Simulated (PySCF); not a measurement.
# ethenylcyclopropane (C₅H₈): a tour of settings

Aim: see how ethenylcyclopropane (C₅H₈) (`C=CC1CC1`) answers to the choice of functional, basis, grid and SCF options, and what happens with inputs that are wrong on purpose.

Programs: PySCF 2.14.0, with density-fitted response routines of our own. Each step states its level of theory. These are calculated values for one molecule in the gas phase, unless marked as measured. Atoms are numbered from 0 throughout.

## (1) Starting geometry

13 atoms, charge 0, multiplicity 1; geometry from: GFN2-xTB.

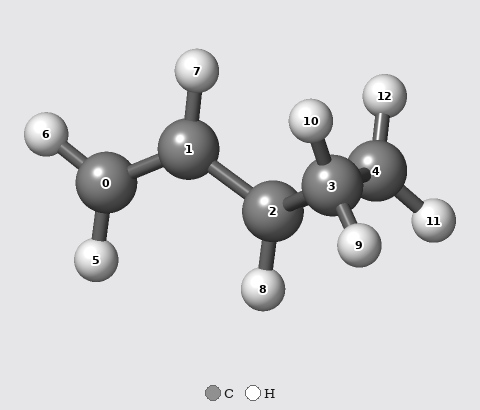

As it starts; carbon grey, hydrogen white, atoms numbered.

## (2) Nuclear shieldings: PBE0/pcSseg-1

The job: settings as JSON, then the geometry in Å.

```
{"job": {"kind": "nmr", "xc": "PBE0", "basis": "pcSseg-1", "pop": false, "scf": {"guess": "vsap"}}, "charge": 0, "multiplicity": 1}
C      2.246781    -0.149501    -0.172459
C      1.015892    -0.312768     0.283468
C     -0.183066     0.256443    -0.345870
C     -1.330718     0.708747     0.520732
C     -1.475838    -0.518569    -0.315170
H      2.449560     0.429061    -1.058659
H      3.099824    -0.585049     0.318069
H      0.838921    -0.898239     1.176838
H      0.016369     0.837922    -1.238057
H     -1.864358     1.600879     0.231059
H     -1.232182     0.588867     1.589153
H     -2.109143    -0.480120    -1.188246
H     -1.476431    -1.477187     0.181413
```

Level: GIAO PBE0/pcSseg-1 NMR shielding, non-relativistic, gas phase.

On the command line:

```console
> OMP_NUM_THREADS=1 python probes_run.py task.json out
```

The driver reads the jobs from task.json and runs them one after another.

The program printed:

```text
final grid: 99016 points
cycle   1  E = -192.3827010697  dE =  1.320e+00  |g| = 3.030e+00  |ddm| = 6.623e+00
cycle   2  E = -181.3287365880  dE =  1.105e+01  |g| = 6.534e+00  |ddm| = 8.669e+00
cycle   3  E = -194.4200445903  dE = -1.309e+01  |g| = 1.486e+00  |ddm| = 6.130e+00
cycle   4  E = -194.8846005853  dE = -4.646e-01  |g| = 7.050e-01  |ddm| = 1.786e+00
cycle   5  E = -195.0214029791  dE = -1.368e-01  |g| = 1.200e-01  |ddm| = 5.876e-01
cycle   6  E = -195.0237026534  dE = -2.300e-03  |g| = 7.415e-02  |ddm| = 1.549e-01
cycle   7  E = -195.0250498566  dE = -1.347e-03  |g| = 1.313e-02  |ddm| = 6.793e-02
cycle   8  E = -195.0250883624  dE = -3.851e-05  |g| = 4.650e-03  |ddm| = 1.394e-02
cycle   9  E = -195.0250935483  dE = -5.186e-06  |g| = 8.930e-04  |ddm| = 4.529e-03
cycle  10  E = -195.0250937560  dE = -2.077e-07  |g| = 1.256e-04  |ddm| = 1.100e-03
cycle  11  E = -195.0250937600  dE = -3.931e-09  |g| = 2.930e-05  |ddm| = 1.660e-04
cycle  12  E = -195.0250937602  dE = -2.179e-10  |g| = 4.441e-06  |ddm| = 4.834e-05
converged SCF energy = -195.0250937602

GIAO shielding tensors (ppm)
atom      isotropic    diamagn.    paramagn.     s11        s22        s33       span
  0 C       68.714     253.551    -184.837    -45.799     90.793    161.148    206.947
  1 C       35.102     253.594    -218.492    -86.308     51.234    140.380    226.687
  2 C      166.763     248.409     -81.646    129.775    150.683    219.831     90.056
  3 C      177.779     252.416     -74.638    148.015    176.983    208.338     60.324
  4 C      177.783     252.435     -74.652    148.062    176.944    208.342     60.281
  5 H       26.221      31.353      -5.132     22.526     25.592     30.544      8.018
  6 H       26.496      29.270      -2.774     23.155     25.542     30.791      7.636
  7 H       26.392      31.924      -5.532     23.799     24.639     30.739      6.940
  8 H       30.371      32.662      -2.291     24.160     28.717     38.236     14.076
  9 H       30.964      30.770       0.194     25.355     26.955     40.583     15.228
 10 H       31.410      31.395       0.016     25.835     28.381     40.015     14.180
 11 H       30.968      30.776       0.192     25.354     26.960     40.589     15.235
 12 H       31.409      31.396       0.014     25.837     28.379     40.012     14.174
```

Run time: 10 s. Hardware: 1 thread of Arm Neoverse V1, shared host; peak memory 0.55 GiB.

The references, computed at this level on geometries of the same kind, shield at (ppm): 1H TMS 31.72, 13C TMS 186.9. Their shielding less the atom's gives the shift. The references are single molecules in the gas phase. Atoms listed in one row are averaged.

| atoms | environment | σ (ppm) | δ (ppm) | δ scaled to CDCl3 |
| --- | --- | --- | --- | --- |
| C1 | alkene CH | 35.1 | 151.8 | 146.3 |
| C0 | terminal =CH2 carbon | 68.7 | 118.2 | 113.5 |
| C2 | three-membered-ring carbon | 166.8 | 20.2 | 17.8 |
| C3, C4 | three-membered-ring carbon | 177.8 | 9.1 | 7.0 |
| H5 | hydrogen on a terminal =CH2 carbon | 26.22 | 5.50 | 5.29 |
| H7 | hydrogen on an alkene CH | 26.39 | 5.32 | 5.13 |
| H6 | hydrogen on a terminal =CH2 carbon | 26.50 | 5.22 | 5.03 |
| H8 | hydrogen on a three-membered-ring carbon | 30.37 | 1.35 | 1.37 |
| H9, H11 | hydrogen on a three-membered-ring carbon | 30.97 | 0.75 | 0.81 |
| H10, H12 | hydrogen on a three-membered-ring carbon | 31.41 | 0.31 | 0.39 |

The scaled column applies a straight-line fit of computed shieldings to shifts measured in CDCl3 (root-mean-square error 0.16 ppm for H, 1.9 ppm for C).

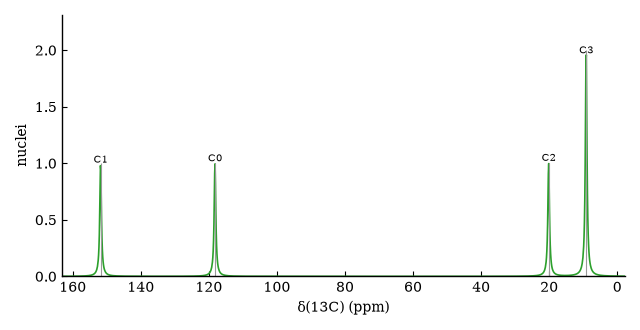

13C lines at the computed shifts, without couplings. Lines are broadened to a width of 0.57 ppm (Lorentzian).

Ring of atoms C2, C3, C4: NICS(0) -42.9, NICS(1) -8.3, NICS(1)zz -23.0 ppm (means of both faces). The ring holds saturated atoms, so no π current runs round it: these values come from its σ bonds, any local π bonds and neighbouring rings, and say nothing of aromaticity.

In rings of three or four atoms NICS is ruled by the nearby σ bonds, so it says little on aromaticity.

## (3) Indirect couplings: BP86/aug-cc-pVDZ

Settings changed since step 2:

```diff
@@ -1,2 +1,2 @@
-{"job": {"kind": "nmr", "xc": "PBE0", "basis": "pcSseg-1", "pop": false, "scf": {"guess": "vsap"}}, "charge": 0, "multiplicity": 1}
+{"job": {"kind": "j", "xc": "BP86", "basis": "aug-cc-pVDZ"}, "charge": 0, "multiplicity": 1}
 C      2.246781    -0.149501    -0.172459
```

Method: BP86/aug-cc-pVDZ indirect spin-spin coupling, non-relativistic, gas phase.

The program printed:

```text
coarse grid: 10392 points
cycle   1  E = -195.2084064064  dE =  4.847e-01  |g| = 5.125e-01  |ddm| = 1.383e+01
cycle   2  E = -195.1219726495  dE =  8.643e-02  |g| = 7.596e-01  |ddm| = 4.351e+00
cycle   3  E = -195.2856251693  dE = -1.637e-01  |g| = 7.036e-02  |ddm| = 2.355e+00
cycle   4  E = -195.2861873280  dE = -5.622e-04  |g| = 5.296e-02  |ddm| = 2.761e-01
cycle   5  E = -195.2869316212  dE = -7.443e-04  |g| = 1.137e-02  |ddm| = 1.321e-01
cycle   6  E = -195.2869609662  dE = -2.935e-05  |g| = 4.320e-03  |ddm| = 3.467e-02
cycle   7  E = -195.2869655644  dE = -4.598e-06  |g| = 4.036e-04  |ddm| = 1.142e-02
final grid: 99016 points
cycle   8  E = -195.3011122776  dE = -4.418e-05  |g| = 6.813e-03  |ddm| = 4.236e-01
cycle   9  E = -195.3010961016  dE =  1.618e-05  |g| = 1.006e-02  |ddm| = 5.631e-02
cycle  10  E = -195.3011237705  dE = -2.767e-05  |g| = 1.576e-03  |ddm| = 3.081e-02
cycle  11  E = -195.3011244216  dE = -6.511e-07  |g| = 3.506e-04  |ddm| = 4.118e-03
cycle  12  E = -195.3011244779  dE = -5.623e-08  |g| = 1.144e-04  |ddm| = 9.831e-04
cycle  13  E = -195.3011244812  dE = -3.332e-09  |g| = 1.634e-05  |ddm| = 2.969e-04
cycle  14  E = -195.3011244813  dE = -6.946e-11  |g| = 4.382e-06  |ddm| = 6.738e-05
converged SCF energy = -195.3011244813

Indirect spin-spin couplings (Hz)
  i      j    bonds     total        FC       PSO       DSO        SD
  0 C    1 C    1    124.509   132.572    -8.210     0.148         -
  0 C    2 C    2     -0.292    -0.036    -0.224    -0.032         -
  0 C    3 C    3      3.464     3.546    -0.006    -0.076         -
  0 C    4 C    3      3.459     3.540    -0.006    -0.076         -
  0 C    5 H    1    149.408   148.334     0.430     0.645         -
  0 C    6 H    1    152.547   151.488     0.451     0.609         -
  0 C    7 H    2      0.345     2.040    -1.160    -0.535         -
  0 C    8 H    3      3.188     3.485    -0.285    -0.012         -
  0 C    9 H    4      0.154     0.278     0.178    -0.302         -
  0 C   10 H    4     -0.311    -0.207     0.137    -0.241         -
  0 C   12 H    4     -0.313    -0.210     0.137    -0.240         -
  1 C    2 C    1    109.971   111.567    -1.845     0.249         -
  1 C    3 C    2     -0.991    -0.750    -0.232    -0.009         -
  1 C    4 C    2     -1.001    -0.760    -0.232    -0.009         -
  1 C    5 H    2     -0.590     1.256    -1.333    -0.513         -
  1 C    6 H    2     -0.615     1.152    -1.229    -0.538         -
  1 C    7 H    1    153.769   152.793     0.048     0.928         -
  1 C    8 H    2      2.455     2.937    -0.289    -0.193         -
  1 C    9 H    3      1.220     1.395     0.222    -0.396         -
  1 C   10 H    3      3.158     3.175    -0.112     0.096         -
  1 C   11 H    3      1.221     1.395     0.222    -0.396         -
  1 C   12 H    3      3.157     3.174    -0.111     0.095         -
  2 C    3 C    1     39.772    40.109    -0.544     0.207         -
  2 C    4 C    1     39.654    39.990    -0.543     0.207         -
  2 C    5 H    3      4.516     4.639    -0.180     0.057         -
  2 C    6 H    3     12.456    12.683     0.225    -0.452         -
  2 C    7 H    2      2.678     2.986    -0.131    -0.177         -
  2 C    8 H    1    152.376   150.771     0.517     1.087         -
  2 C    9 H    2     -2.117    -2.136     0.299    -0.280         -
  2 C   10 H    2     -1.837    -1.886     0.320    -0.270         -
  2 C   11 H    2     -2.124    -2.144     0.298    -0.278         -
  2 C   12 H    2     -1.845    -1.895     0.320    -0.271         -
  3 C    4 C    1     42.921    43.398    -0.653     0.176         -
  3 C    5 H    4     -0.986    -0.895     0.145    -0.237         -
  3 C    6 H    4     -0.895    -0.792     0.201    -0.303         -
  3 C    7 H    3      1.683     1.644     0.030     0.008         -
  3 C    8 H    2     -1.351    -1.317     0.264    -0.299         -
  3 C    9 H    1    144.936   143.425     0.685     0.826         -
  3 C   10 H    1    145.436   143.923     0.661     0.852         -
  3 C   11 H    2     -2.815    -2.764     0.329    -0.380         -
  3 C   12 H    2     -1.572    -1.509     0.296    -0.359         -
  4 C    5 H    4     -0.988    -0.896     0.145    -0.237         -
  4 C    6 H    4     -0.897    -0.794     0.200    -0.303         -
  4 C    7 H    3      1.684     1.646     0.031     0.007         -
  4 C    8 H    2     -1.373    -1.339     0.263    -0.297         -
  4 C    9 H    2     -2.822    -2.771     0.330    -0.380         -
  4 C   10 H    2     -1.587    -1.525     0.295    -0.358         -
  4 C   11 H    1    144.956   143.444     0.686     0.826         -
  4 C   12 H    1    145.551   144.040     0.659     0.852         -
  5 H    6 H    2     -0.989    -0.240     2.777    -3.526         -
  5 H    7 H    3     10.744    12.269     1.782    -3.307         -
  5 H    9 H    5     -0.417    -0.217     0.540    -0.740         -
  5 H   10 H    5     -0.237     0.073     0.762    -1.072         -
  5 H   11 H    5     -0.415    -0.216     0.539    -0.738         -
  5 H   12 H    5     -0.236     0.073     0.761    -1.070         -
  6 H    7 H    3      6.468     6.875     0.262    -0.669         -
  6 H    8 H    4     -0.769    -0.156     1.084    -1.696         -
  6 H    9 H    5     -0.542    -0.185     0.873    -1.230         -
  6 H   11 H    5     -0.540    -0.183     0.873    -1.229         -
  7 H    8 H    3      6.088     7.147     1.879    -2.938         -
  7 H    9 H    4     -0.617    -0.167     1.224    -1.673         -
  7 H   10 H    4      0.213    -0.207    -0.846     1.266         -
  7 H   11 H    4     -0.620    -0.169     1.225    -1.675         -
  7 H   12 H    4      0.214    -0.204    -0.841     1.258         -
  8 H    9 H    3      5.513     5.492     0.269    -0.248         -
  8 H   10 H    3      2.189     2.992     1.952    -2.754         -
  8 H   11 H    3      5.530     5.504     0.261    -0.236         -
  8 H   12 H    3      2.164     2.966     1.949    -2.750         -
  9 H   10 H    2     -5.040    -4.448     2.383    -2.976         -
  9 H   11 H    3      5.645     5.693     0.474    -0.521         -
  9 H   12 H    3      3.101     3.917     2.031    -2.847         -
 10 H   11 H    3      3.127     3.944     2.032    -2.848         -
 10 H   12 H    3      6.432     6.436     0.377    -0.381         -
 11 H   12 H    2     -5.000    -4.405     2.385    -2.980         -
```

It took 22 s on 1 thread of Arm Neoverse V1, shared host; peak memory 0.54 GiB.

This basis has no tight s functions, so the Fermi-contact terms are rough.

Couplings of 1 Hz or more over one to four bonds, nine at most for each number, with means over like pairs (isotopes 13C, 1H):

| pair | bonds | J (Hz) | Fermi contact (Hz) | dihedral (°) |
| --- | --- | --- | --- | --- |
| C1–H7 | 1 | 153.8 | 152.8 | – |
| C0–H6 | 1 | 152.5 | 151.5 | – |
| C2–H8 | 1 | 152.4 | 150.8 | – |
| C0–H5 | 1 | 149.4 | 148.3 | – |
| C3–H10 | 1 | 145.5 | 144.0 | – |
| C3–H9 | 1 | 144.9 | 143.4 | – |
| C0–C1 | 1 | 124.5 | 132.6 | – |
| C1–C2 | 1 | 110.0 | 111.6 | – |
| C3–C4 | 1 | 42.9 | 43.4 | – |
| H9–H10 | 2 | -5.0 | -4.4 | – |
| C3–H11 | 2 | -2.8 | -2.8 | – |
| C2–H7 | 2 | 2.7 | 3.0 | – |
| C1–H8 | 2 | 2.5 | 2.9 | – |
| C2–H9 | 2 | -2.1 | -2.1 | – |
| C2–H10 | 2 | -1.8 | -1.9 | – |
| C3–H12 | 2 | -1.6 | -1.5 | – |
| C3–H8 | 2 | -1.4 | -1.3 | – |
| C2–H6 | 3 | 12.5 | 12.7 | -180 |
| H5–H7 | 3 | 10.7 | 12.3 | -180 |
| H6–H7 | 3 | 6.5 | 6.9 | 0 |
| H10–H12 | 3 | 6.4 | 6.4 | 0 |
| H7–H8 | 3 | 6.1 | 7.1 | -180 |
| H9–H11 | 3 | 5.6 | 5.7 | 0 |
| H8–H9 | 3 | 5.5 | 5.5 | -2 |
| C2–H5 | 3 | 4.5 | 4.6 | 0 |
| C0–C3 | 3 | 3.5 | 3.5 | -145 |

The spin-dipole term was not solved, so all couplings lack that part.

Joined with the shifts from before (PBE0/pcSseg-1, scaled to CDCl3), the couplings predict the line list below for 500 MHz.

1H NMR δ 5.29 (dd, J = 10.7, 1.0 Hz, 1H), 5.13 (m, 1H), 5.03 (dd, J = 6.5, 1.0 Hz, 1H), 1.37 (m, 1H), 0.81 (m, 2H), 0.39 (m, 2H).

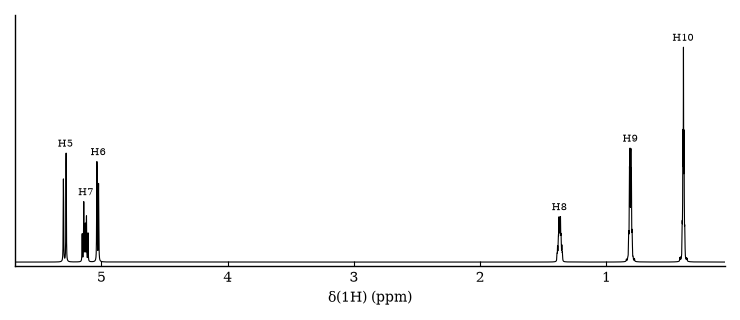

Simulated proton spectrum at 500 MHz, by exact diagonalisation of each spin system; lines 1.2 Hz wide, exchangeable protons uncoupled.

(Continued in part 2 of 2.)
